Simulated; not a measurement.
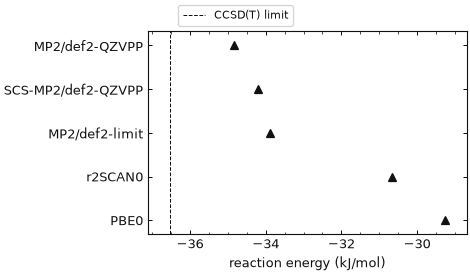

Electronic reaction energy of CH₄BCl (CBCl) + CH₇NSi (C[SiH2]N) → C₂H₁₀BNSi (CBN[SiH2]C) + HCl (Cl) (SMILES in brackets) at several levels (functionals in def2-TZVPP unless a basis is named), isolated molecules at PBE0-D4 triple-zeta geometries, minima by their frequencies, no zero-point or thermal terms. The line is frozen-core CCSD(T) at the basis limit (MP2 extrapolated from triple and quadruple zeta, plus CCSD(T) less MP2 in a smaller set). The distance of MP2/def2-QZVPP and SCS-MP2/def2-QZVPP to the limit includes basis error.

What range do the values span, the line included?

Answer. From −36.5 kJ/mol (CCSD(T) limit) to −29.3 kJ/mol (PBE0).

Which level comes closest to the line (CCSD(T) limit), and which misses most?

Answer. Closest MP2/def2-QZVPP (−34.8 kJ/mol), against −36.5 kJ/mol; farthest PBE0 (−29.3 kJ/mol).

Note: one conformer of each flexible molecule.
